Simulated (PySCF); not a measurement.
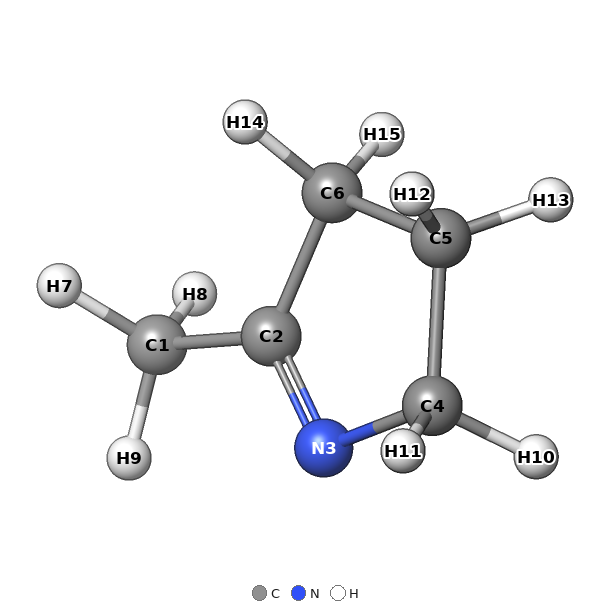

Atoms carry their numbers in the input. The computed structure is the end point of a PBE0-D3(BJ)/def2-SVP optimisation. No frequency run is at hand to confirm it as a minimum.

Which atoms are bonded, and how long are the bonds?

| bond | length (Å) | order |
| --- | --- | --- |
| C1–C2 | 1.491 | single |
| C1–H7 | 1.102 | single |
| C1–H8 | 1.102 | single |
| C1–H9 | 1.097 | single |
| C2–N3 | 1.272 | double |
| C2–C6 | 1.513 | single |
| N3–C4 | 1.450 | single |
| C4–C5 | 1.549 | single |
| C4–H10 | 1.104 | single |
| C4–H11 | 1.103 | single |
| C5–C6 | 1.535 | single |
| C5–H12 | 1.099 | single |
| C5–H13 | 1.099 | single |
| C6–H14 | 1.103 | single |
| C6–H15 | 1.104 | single |

Timing: the PBE0-D3(BJ)/def2-SVP geometry optimisation behind this (15 atoms in its input) took 21 s of wall time on one thread (processor not recorded).
